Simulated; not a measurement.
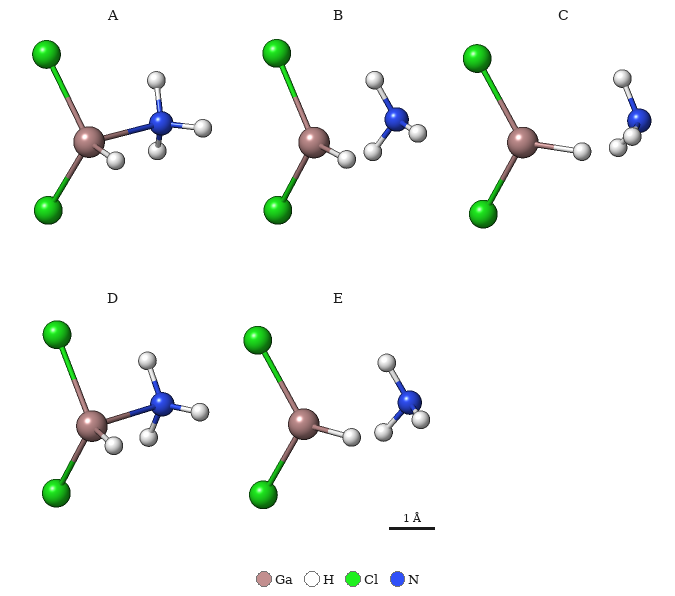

5 geometries from one relaxation of GaNH4Cl2, in shuffled order. A ball-and-stick model, seen at a tilt.

The run was meant to prepare an end point of a later path (reaction) calculation, from a guessed geometry; whether the relaxed structure still is that end point isn't judged here.

All numbers below come from an electronic-structure code, RKS B3LYP-D4/def2-SVP. Settings: no spin polarisation; force threshold 0.03 eV/Å; at most 50 steps.

Q: Order the frames from highest to lowest energy.

A: C, E, B, D, A. They are steps 0, 2, 5, 7, 12, at +29.4 kcal/mol, +26.4 kcal/mol, +20.6 kcal/mol, +11.5 kcal/mol relative to the last. The largest move after the best rigid fit is that of the N atom, 0.68 Å. By element the largest moves are N 0.68 Å, H 0.65 Å, Cl 0.49 Å, Ga 0.37 Å. Some distances before and after: Ga–N 3.120 → 2.119 Å, Cl–Ga 2.151 → 2.200 Å, H–N 1.039 → 1.022 Å, Ga–H 1.565 → 1.559 Å. New bonds form, among them: Ga–N (3.12 → 2.12 Å). Among the angles between lasting bonds that change: Cl–Ga–Cl 116.5° → 113.1°, H–Ga–Cl 122.3° → 119.1°, H–Ga–Cl 121.2° → 119.1°. After 12 geometry steps the energy has fallen by 29.4 kcal/mol. The largest force component goes from 1 to 0.015 eV/Å.

Cost: the B3LYP-D4/def2-SVP relaxation behind this (8 atoms in its input) took 35 s (wall time) on 2 threads of Arm Neoverse V2, with a peak memory of 0.24 GiB. Command: `dft run input.yaml --threads 2 --pin off --max-ram 3072MiB --backend cpu --events-out ev --progress --plain --runs-dir out`. The host was shared with other jobs. The program was a development build.
